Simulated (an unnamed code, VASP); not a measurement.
# InP: VASP beside the unnamed code

One calculation is typed for both programs; each brings its own data sets and cutoff. How far apart do they land? The cell is generated by rule, not measured, and may not be a known phase. The cell comes out of the VASP series on this material, whose earlier steps may have relaxed, scaled or displaced it; both programs get it as it stands.

Program: the unnamed code. Level of theory: plane waves, with VASP 6.6.1 beside it; single point at LDA. Results are calculated unless marked as measured.

## Step 1: Set-up

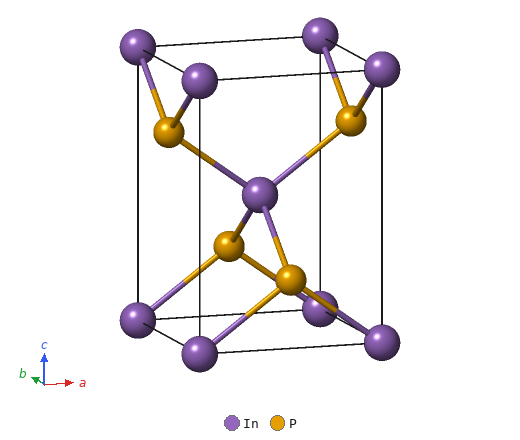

The starting structure, seen slightly off an axis (indium purple, phosphorus orange). This picture shows the conventional cell, with its axes. Some periodic images of atoms are drawn too.

## Step 2: VASP: single point, LDA

With cell and atoms fixed, the geometry can't cause a difference; cores, projectors, grids and the points listed under the comparison can.

Lines of VASP's logs that name or quote its potential files are left out.

INCAR reads:

```
SYSTEM = InP
PREC = Accurate
ENCUT = 450
EDIFF = 1E-06
NELM = 100
ISMEAR = 0
SIGMA = 0.02
LREAL = .FALSE.
ALGO = Normal
GGA = CA
NBANDS = 14
LWAVE = .FALSE.
LCHARG = .FALSE.
KPAR = 4
```

POSCAR reads:

```
InP
1.0
    0.0000000000      2.8851580020      2.9464206580
    2.8851580020      0.0000000000      2.9464206580
    2.8851580020      2.8851580020      0.0000000000
In P
1 1
Direct
    0.0000000000      0.0000000000      0.0000000000
    0.2500000000      0.2500000000      0.2500000000
```

KPOINTS reads:

```
Automatic mesh
0
Gamma
7 7 7
0 0 0
```

KPOINTS_OPT reads:

```
Line mode
6
Line-mode
Reciprocal
  0.00000000   0.00000000   0.00000000
  0.02344687   0.02344687   0.00000000

  0.00000000   0.00000000   0.00000000
 -0.00000000  -0.02295936  -0.02295936

  0.31000000   0.31000000   0.00000000
  0.50000000   0.50000000   0.00000000

  0.00000000   0.31000000   0.31000000
  0.00000000   0.50000000   0.50000000

  0.45000000   0.45000000   0.45000000
  0.50000000   0.50000000   0.50000000

  0.45000000   0.00000000   0.00000000
  0.50000000   0.00000000   0.00000000

  0.42500000   0.42500000   0.00000000
  0.42500000   0.44795936   0.02295936

  0.50000000   0.50000000   0.50000000
  0.48376528   0.51623472   0.50000000
```

Potentials, in the order of the species: In_d and P (LDA family, release 64).

Launch:

```
$ mpirun -np 4 vasp_std
```

Numbers of over 12 decimals in the logs are rounded to 6 here.

What it wrote:

```text
[banner, memory and clock lines left out]
running    4 mpi-ranks, on    1 nodes
 distrk:  each k-point on    1 cores,    4 groups
 distr:  one band on    1 cores,    1 groups

 POSCAR found type information on POSCAR InP
 POSCAR found :  2 types and       2 ions
 LDA part: xc-table for (Slater(with rela. corr.)+CA(PZ))
 , standard interpolation
 POSCAR, INCAR and KPOINTS ok, starting setup
 FFT: planning ... GRIDC
 FFT: planning ... GRID_SOFT
 FFT: planning ... GRID
 WAVECAR not read
 entering main loop
       N       E                     dE             d eps       ncg     rms          rms(c)
DAV:   1     0.107681841724E+03    0.10768E+03   -0.80714E+03  1126   0.130E+03
DAV:   2    -0.244855064665E+01   -0.11013E+03   -0.10633E+03  1162   0.302E+02
DAV:   3    -0.991462775827E+01   -0.74661E+01   -0.74176E+01  1516   0.833E+01
DAV:   4    -0.101063238396E+02   -0.19170E+00   -0.19162E+00  1284   0.147E+01
DAV:   5    -0.101164522054E+02   -0.10128E-01   -0.10128E-01  1740   0.299E+00    0.605E+00
DAV:   6    -0.971564301613E+01    0.40081E+00   -0.64314E-01  1716   0.148E+01    0.364E+00
DAV:   7    -0.967140028024E+01    0.44243E-01   -0.16454E-01  1516   0.367E+00    0.119E+00
DAV:   8    -0.966616216533E+01    0.52381E-02   -0.14826E-02  1500   0.160E+00    0.428E-01
DAV:   9    -0.966587864441E+01    0.28352E-03   -0.12958E-03  1502   0.478E-01    0.188E-01
DAV:  10    -0.966590665748E+01   -0.28013E-04   -0.15698E-04  1742   0.134E-01    0.121E-01
DAV:  11    -0.966591001773E+01   -0.33603E-05   -0.22761E-05  1716   0.782E-02    0.519E-02
DAV:  12    -0.966590787073E+01    0.21470E-05   -0.56987E-06  1402   0.363E-02    0.154E-02
DAV:  13    -0.966590781285E+01    0.57872E-07   -0.25204E-07   650   0.420E-03
   1 F= -.96659078E+01 E0= -.96659078E+01  d E =-.153386E-13
 Start KPOINTS_OPT (optional k-point list driver)
k-point batch [1-40\48]
       N       E                     dE             ncg
DAV:   1     0.157696691241E+04   -0.13308E+05     1126
DAV:   2    -0.286639045805E+04   -0.44434E+04     1180
DAV:   3    -0.318317167751E+04   -0.31678E+03     1480
DAV:   4    -0.319204362520E+04   -0.88719E+01     1412
DAV:   5    -0.319243655219E+04   -0.39293E+00     1716
DAV:   6    -0.319244717237E+04   -0.10620E-01     1486
DAV:   7    -0.319244740672E+04   -0.23435E-03     1692
DAV:   8    -0.319244741016E+04   -0.34445E-05     1102
DAV:   9    -0.319244741056E+04   -0.40155E-06     1124
k-point batch [41-48\48]
       N       E                     dE             ncg
DAV:   1     0.153865173737E+05   -0.39837E+04      224
DAV:   2     0.144887900735E+05   -0.89773E+03      242
DAV:   3     0.144270751346E+05   -0.61715E+02      296
DAV:   4     0.144254937291E+05   -0.15814E+01      288
DAV:   5     0.144254197214E+05   -0.74008E-01      344
DAV:   6     0.144254188047E+05   -0.91674E-03      306
DAV:   7     0.144254187665E+05   -0.38222E-04      338
DAV:   8     0.144254187662E+05   -0.28739E-06      226
```

From OUTCAR (step 2):

```text
ion  position               nearest neighbor table
   1  0.000  0.000  0.000-   2 2.52   2 2.52   2 2.52   2 2.52
   2  0.250  0.250  0.250-   1 2.52   1 2.52   1 2.52   1 2.52

  LATTYP: Found a body centered tetragonal cell.
 ALAT       =     4.0802295760
 C/A-ratio  =     1.4442425864

 Subroutine GETGRP returns: Found  8 space group operations
 (whereof  8 operations were pure point group operations)

The static configuration has the point symmetry D_2d.

 Found     40 irreducible k-points:

   k-points           NKPTS =     40   k-points in BZ     NKDIM =     40   number of bands    NBANDS=     14

   dimension x,y,z NGX =    30 NGY =   30 NGZ =   28
   dimension x,y,z NGXF=    60 NGYF=   60 NGZF=   56

   ENCUT  =  450.0 eV  33.07 Ry    5.75 a.u.   7.13  7.13  7.06*2*pi/ulx,y,z

   NELECT =      18.0000    total number of electrons

 k-points in reciprocal lattice and weights: Automatic mesh
   0.00000000  0.00000000  0.00000000       0.003
   0.14285714  0.00000000  0.00000000       0.023
   0.28571429  0.00000000  0.00000000       0.023
   0.42857143  0.00000000  0.00000000       0.023
   0.14285714  0.14285714  0.00000000       0.006
   0.28571429  0.14285714  0.00000000       0.023
   0.42857143  0.14285714  0.00000000       0.023
  -0.42857143  0.14285714  0.00000000       0.023
  -0.28571429  0.14285714  0.00000000       0.023
[...]
-0.42857143  0.14285714  0.42857143       0.023
  -0.28571429  0.14285714  0.42857143       0.023

 average (electrostatic) potential at core
       1 -94.9819       2 -83.7405

 E-fermi :   5.4298

 k-point     1 :       0.0000    0.0000    0.0000
  band No.  band energies     occupation
    ...
      5      -8.7789      2.00000
      6      -6.4249      2.00000
      7       5.2292      2.00000
      8       5.3356      2.00000
      9       5.3356      2.00000
     10       5.9474      0.00000
     11       9.2518      0.00000
     12       9.2518      0.00000
     13       9.2849      0.00000
     14      13.7003      0.00000

 k-point     2 :       0.1429    0.0000    0.0000
  band No.  band energies     occupation
    ...
      5      -8.7782      2.00000
      6      -6.1812      2.00000
      7       3.4166      2.00000
      8       5.0048      2.00000
      9       5.0917      2.00000
     10       6.9712      0.00000
     11       9.4928      0.00000
     12       9.6238      0.00000
     13       9.6588      0.00000
     14      13.8557      0.00000

 k-point     3 :       0.2857    0.0000    0.0000
  band No.  band energies     occupation
    ...
      5      -8.7722      2.00000
      6      -5.5160      2.00000
      7       1.2103      2.00000
      8       4.5405      2.00000
      9       4.6595      2.00000
     10       6.9302      0.00000
     11      10.0003      0.00000
     12      10.0902      0.00000
     13      10.9617      0.00000
     14      13.9230      0.00000

  Total        0.2911742      0.2911742     -0.0033071      0.0000000      0.0000000      0.0000000
  in kB        9.5104160      9.5104160     -0.1080177      0.0000000      0.0000000      0.0000000
  external PRESSURE =       6.3042715 kB  Pullay stress =       0.0000000 kB

  energy-cutoff  :      450.00
  volume of cell :       49.05
      direct lattice vectors                 reciprocal lattice vectors
     0.000000000  2.885158002  2.946420658    -0.173300734  0.173300734  0.169697425
     2.885158002  0.000000000  2.946420658     0.173300734 -0.173300734  0.169697425
     2.885158002  2.885158002  0.000000000     0.173300734  0.173300734 -0.169697425

 POSITION                                       TOTAL-FORCE (eV/Angst)
 -----------------------------------------------------------------------------------
      0.00000      0.00000      0.00000         0.000000      0.000000      0.000000
      1.44258      1.44258      1.47321        -0.000000     -0.000000     -0.000000
 -----------------------------------------------------------------------------------
    total drift:                                0.000003      0.000003      0.000009

  FREE ENERGIE OF THE ION-ELECTRON SYSTEM (eV)
  ---------------------------------------------------
  free  energy   TOTEN  =        -9.6659078129 eV

  energy  without entropy=       -9.6659078129  energy(sigma->0) =       -9.66590781

[... 3 further parts left out ...]
```

The run ends at a pressure of 0.63 GPa.

## Step 3: unnamed code: single point, LDA

The unnamed code runs on its default PAW (the set named soft_2) files.

The same cell, functional (in two slightly different forms), mesh and smearing now go to the unnamed code, which takes its cutoff from its data sets.

input.yaml reads:

```yaml
crystal:
  lattice:
    - [0.0, 2.885158002, 2.946420658]
    - [2.885158002, 0.0, 2.946420658]
    - [2.885158002, 2.885158002, 0.0]
  atoms:
    - { symbol: In, position: [0.0, 0.0, 0.0] }
    - { symbol: P, position: [0.25, 0.25, 0.25] }
hamiltonian:
  xc: lda
  pseudopotentials: { kind: paw }
kpoints:
  mp_grid: { grid: [7, 7, 7] }
scf:
  occupations: { method: gaussian, width: 0.02 }
  n_extra_bands: 4
output:
  forces: true
  stress: true
  eigenvalues: true
```

Launch:

```
$ dft run input.yaml --threads 2 --pin off --max-ram 4608MiB --backend cpu --events-out ev --progress --plain --runs-dir out
```

What it wrote:

```text
scf.n_extra_bands = 4 over 9 filled bands (N_el = 18.0): the run solves 13 bands
Engine: dft, aarch64-unknown-linux-gnu
Pseudopotentials: kind: paw
Pseudopotential: In, paw, valence charge 13, recommended cutoff 420 eV (normal), In.paw
Pseudopotential: P, paw, valence charge 5, recommended cutoff 420 eV (normal), P.paw
Functional definition: SPW92
  exchange = slater_x
  correlation = pw_c
Crystal: 2 atoms, lattice volume = 49.053 Å³
Basis set: ecut = 420 eV, 941 PW (Γ)
Bands: 13, of which v1, the nominal top of the filled ones, is band 9 counted from 1 (8 counted from 0)
Symmetry: 8 space group operations
Space group: I-4m2 (ITA 119), of the structure as read, at distance tolerance 3.7e-5 Å
k-points: 40 of 343 (time reversal used)
Non-local potential: In, projectors of the file, l = 0: 2, l = 1: 2, l = 2: 2, l = 3: 2
Non-local potential: P, projectors of the file, l = 0: 2, l = 1: 2, l = 2: 2
PAW form: soft (Blöchl's): semilocal exchange-correlation on the pseudo side does not see the compensation charge
PAW frozen core: In, regenerated for the run's functional, and the local potential with it (the file was generated under x = pbe(κ = 0.804, μ = 0.219515), c = pbe(β = 0.066725))
PAW frozen core: P, regenerated for the run's functional, and the local potential with it (the file was generated under x = pbe(κ = 0.804, μ = 0.219515), c = pbe(β = 0.066725))
PAW one-centre angular grid: In, 590 points (default); XC on 64 Gauss nodes
PAW one-centre angular grid: P, 110 points (default); XC on 64 Gauss nodes
Initial density: superposition of atomic densities (neutral atoms: chi_scale 0, normalization atom), corrected by the library's trained network
Initial wavefunctions: pseudopotential atomic-orbital guess
Functional: x = slater, c = lda
SCF iter   1: F=—  HF=-6183.556424 eV  |F-HF|=—  |Δ(HF+E_count)|=         —  Δρ=8.07e-3  dr2=3.28e-2  ethr=1.77e-3  ⟨swp⟩=6.3  Hψ=3530  notcnv=0
preconditioner: auto → none  [insulator: Δε(μ)=0.523 eV  Ē_g=14.682 eV  σ=0.020 eV  W_gap=1.00  n_scr=14 (ndim 8)  ℏωp=22.5 eV  f_vac=0.016  D(μ)=0.00/eV (n_scr^D=0)  ε∞_Penn≈3.3]
SCF iter   2: F=—  HF=-6183.544944 eV  |F-HF|=—  |Δ(HF+E_count)|=   1.15e-2  Δρ=2.73e-3  dr2=2.02e-3  ethr=1.82e-4  ⟨swp⟩=3.4  Hψ=1273  notcnv=0
SCF iter   3: F=—  HF=-6183.544430 eV  |F-HF|=—  |Δ(HF+E_count)|=   5.14e-4  Δρ=8.21e-4  dr2=3.47e-4  ethr=1.12e-5  ⟨swp⟩=2.0  Hψ=1031  notcnv=0
SCF iter   4: F=—  HF=-6183.544341 eV  |F-HF|=—  |Δ(HF+E_count)|=   8.90e-5  Δρ=2.76e-4  dr2=2.21e-5  ethr=1.93e-6  ⟨swp⟩=3.0  Hψ=910  notcnv=0
SCF iter   5: F=—  HF=-6183.544339 eV  |F-HF|=—  |Δ(HF+E_count)|=   2.61e-6  Δρ=2.06e-5  dr2=1.99e-7  ethr=1.23e-7  ⟨swp⟩=2.2  Hψ=689  notcnv=0
SCF iter   6: F=-6183.544339 eV  HF=-6183.544339 eV  |F-HF|=2.76e-9  |Δ(HF+E_count)|=   9.61e-9  Δρ=3.50e-6  dr2=4.45e-9  ethr=5.56e-10  ⟨swp⟩=7.0  Hψ=2720  notcnv=0
SCF 1 converged in 6 iterations: F = -6183.544339 eV  dr2 = 4.45e-9
  greatest PAW one-centre occupation: 0.982 electrons in one spin orbital (limit 2), on the In atom at site 0 (counted from 0), in its partial waves of l = 2
SCF converged after 6 iterations
Free energy (F): -6183.544339 eV
Harris-Foulkes:  -6183.544339 eV  (|F-HF|=2.76e-9)
Internal energy: -6183.544339 eV  (E = F + TS)
E sigma→0 (E₀):  -6183.544339 eV
Fermi energy:    7.404586 eV
--- Per-component energies (eV) ---
  E_band       = -52.119465
  E_kinetic    = 315.244426
  E_local      = -1387.097771  (includes V_loc(G=0)·N_el)
  E_nonlocal   = 405.805467
  E_hartree    = 544.520929
  E_xc         = -274.728000
  E_vxc        = -162.047461  (∫ρ·V_xc dr)
  E_paw        = -4556.396771  (= ΣΔE_a)
  E_vpaw       = -313.063955  (= ΣTr[D̂ρ^β])
  E_aug_tail   = 0.000029  (compensation charges beyond the density's cutoff)
  E_ewald      = -1231.294536
  E_core_change = 0.401888  (= ΣΔE_core)
  E_smearing   = -0.000000  (= −TS)
  E_closure    = -0.000000  (closes the sum)
  Σ components = -6183.544339   (vs F -6183.544339, Δ=0.00e0)
--- Forces (eV/Å), atoms counted from 1 ---
  atom   1  In     0.00000000     0.00000000    -0.00000000
  atom   2  P     -0.00000000    -0.00000000     0.00000000
  max |Σ_I F_I| component: 2.78e-17 eV/Å
--- Stress (GPa, compression-positive) ---
        0.896435      -0.000000       0.000000
       -0.000000       0.896435       0.000000
       -0.000000       0.000000      -0.066650
  P = ⅓ Tr σ = 0.5754 GPa (5.754 kbar)
--- Band table (eV; the first three rows and the last of 40) ---
  k-point 0: bands = [... 5 lower, -4.6603, 7.0063, 7.1128, 7.1128, 7.6959, 11.0232, 11.0232, 11.0562]
  k-point 1: bands = [... 5 lower, -4.4165, 5.1838, 6.7819, 6.8689, 8.7296, 11.2635, 11.3945, 11.4294]
  k-point 2: bands = [... 5 lower, -3.7511, 2.9779, 6.3176, 6.4366, 8.6889, 11.7717, 11.8611, 12.7335]
  k-point 39: bands = [... 5 lower, -2.1401, 1.0605, 4.1173, 4.8482, 9.0722, 10.1498, 15.1955, 15.6048]
```

Elapsed: 2.6 s, on 2 threads of Arm Neoverse N1, shared host; peak memory 0.31 GiB; 4.8 s of CPU time.

The run ends at a pressure of 0.58 GPa.

## Step 4: Comparison

Known differences besides the PAW data sets themselves: the two LDA forms differ slightly; the cutoff is 420 eV in the unnamed code and 450 eV in VASP; the unnamed code makes its cores anew for this functional, VASP keeps those of its LDA data sets. Total energies have different zeros and are not compared.

Both answers:

```tsv
quantity	unnamed code	VASP	difference
pressure (GPa)	0.58	0.63	-0.06
gap on the k mesh (eV)	0.583	0.612	-0.029
```

The unnamed code's pressure holds a Pulay correction of 0.04 GPa; VASP's holds none.

## Step 5: What came out

| Property | Result |
| --- | --- |
| difference in gap on the k mesh (single point, LDA) | -0.029 eV |

The difference in gap on the k mesh is -0.029 eV (single point, LDA), within the 0.08 eV picked in this series as the mark of a large difference. 1 further run on this material is not shown. How closely two codes agree says nothing of how well the functional describes the real material.

[Lines on the potential files, build, host, timing and source positions are cut from VASP's logs without a mark.]

[Logs are printed without paths, hosts, clocks, repeated set-up lines and the standing remarks that a program may print on its own settings, such as how far it seeks lower states.]

[Hosts, paths, dates, database ids (printed as entryN), source tags and the programs' standing remarks are cut or masked in the printed files.]
